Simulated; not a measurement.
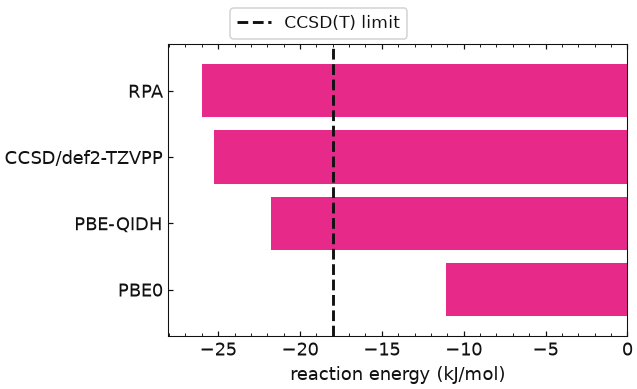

Electronic reaction energy of Ga₂H₄ ([GaH2][GaH2]) + BH₃O (BO) → GaBH₄O (B[O][GaH2]) + GaH₃ ([GaH3]) (SMILES in brackets) at several levels (functionals in def2-TZVPP unless a basis is named), isolated molecules at PBE0-D4 triple-zeta geometries, minima by their frequencies, no zero-point or thermal terms. The line is frozen-core CCSD(T) at the basis limit (MP2 extrapolated from triple and quadruple zeta, plus CCSD(T) less MP2 in a smaller set). RPA and PBE-QIDH hold a correlation term that converges slowly with the basis, so part of the distance to the limit is basis error. No dispersion term is added to PBE-QIDH. The distance of CCSD/def2-TZVPP to the limit includes basis error. The limit lies 7.0 kJ/mol from CCSD(T)/def2-TZVPP, so the line itself is uncertain by a part of that.

> What range do the values span, the line included?

From −26.0 kJ/mol (RPA) to −11.1 kJ/mol (PBE0).

> Give the values.

```csv
level,kJ/mol,less CCSD(T) limit
RPA,−26.0,−8.0
CCSD/def2-TZVPP,−25.3,−7.3
PBE-QIDH,−21.8,−3.8
PBE0,−11.1,6.9
CCSD(T) limit,−18.0,0.0
```

Known limits of this run: no scalar relativity up to krypton; outer-core shells are correlated without core-valence functions, which makes the correlated values less sure.
